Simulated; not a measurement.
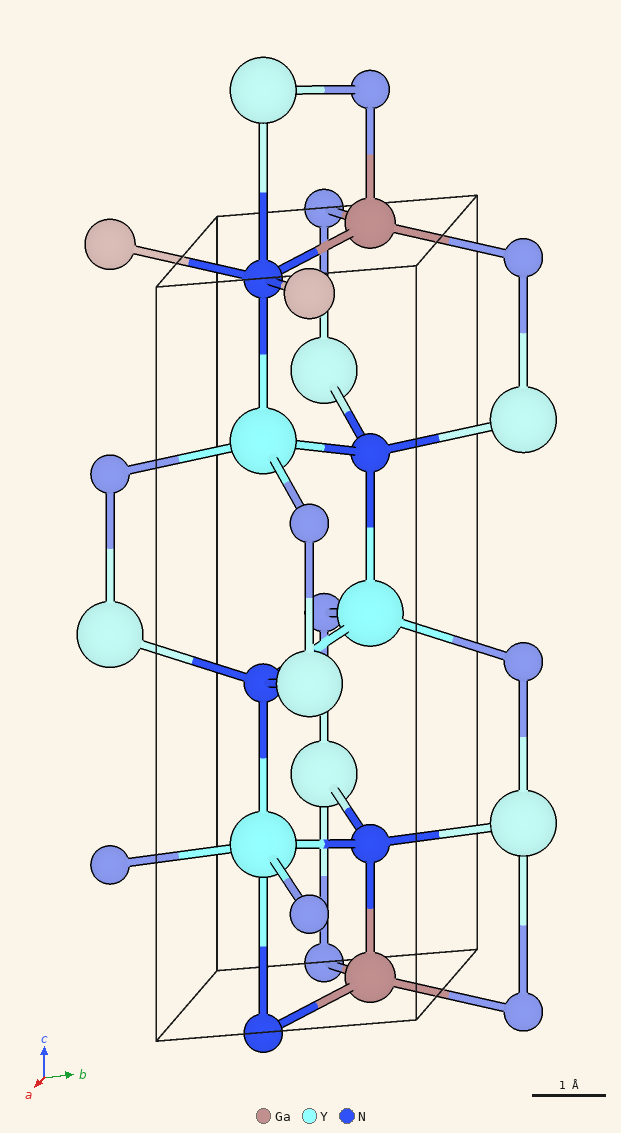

We look at a ball-and-stick model of the crystal slightly off an axis. Atoms at the boundary of the conventional unit cell (the box) are drawn once for each face, edge or corner they touch. Periodic images bonded to atoms of the box are shown as well, in fainter colours.

Y$_{3}$GaN$_{4}$, space group P3m1 (No. 156), a = 3.751 Å, b = 3.751 Å, c = 10.781 Å, α = 90.00°, β = 90.00°, γ = 120.00°. Source of the structure: a structure type filled with these elements by a generator (whether the compound takes this form wasn't checked). Earlier steps of the study, as a rule a relaxation of our own, may have changed the cell and positions, so they can lie some per cent off the listed ones. The program was used for an electronic-structure calculation on it.

This one geometry was computed with an electronic-structure code (DFT, plane waves, PAW) at five levels of theory: r2SCAN, HSE06, PBE, PBE with spin-orbit coupling and PBE0. It was relaxed beforehand with r2SCAN.

Which level gives the highest pressure at this volume, and what does that say about its equilibrium volume?

Answer. Highest: PBE (1.6 GPa) and PBE with spin-orbit coupling (1.6 GPa), which points to the largest equilibrium volume. Lowest, with the smallest volume: HSE06 (-1.0 GPa) and PBE0 (-1.0 GPa). Levels within 0.5 GPa of each other can't be told apart.

How does the band gap change with the level of theory?

Answer. PBE with spin-orbit coupling: a gap of 0.89 eV, indirect; PBE: a gap of 0.90 eV, indirect; r2SCAN: a gap of 1.15 eV, indirect; HSE06: a gap of 1.80 eV, indirect; PBE0: a gap of 2.47 eV, indirect.

Collect the results in a table.

Answer.
| level | cutoff (eV) | k-mesh of the run's cell | gap (eV) | pressure (GPa) |
| --- | --- | --- | --- | --- |
| r2SCAN | 500 | 12×12×4 | 1.15 | 0.0 |
| HSE06 | 420 | 6×6×2 | 1.80 | -1.0 |
| PBE | 420 | 12×12×4 | 0.90 | 1.6 |
| PBE with spin-orbit coupling | 420 | 12×12×4 | 0.89 | 1.6 |
| PBE0 | 420 | 6×6×2 | 2.47 | -1.0 |

Gaps are taken on the k-mesh, the band path or extra points of each run.

Time and hardware: 5 timed runs behind this (inputs of 8 atoms) needed 15 s to 2 min of wall time each (median 79 s), on 4 threads of Arm Neoverse V2. For example: PBE band structure, 15 s; r2SCAN single point, 19 s; PBE0 single point, 1.9 min; HSE06 single point, 2 min. Launch command: `dft run input.yaml --threads 4 --pin off --max-ram 6451MiB --backend cpu --events-out ev --progress --plain --runs-dir out`. Each time covers all that its run computed. The hosts were shared with other jobs. The program was a development build.
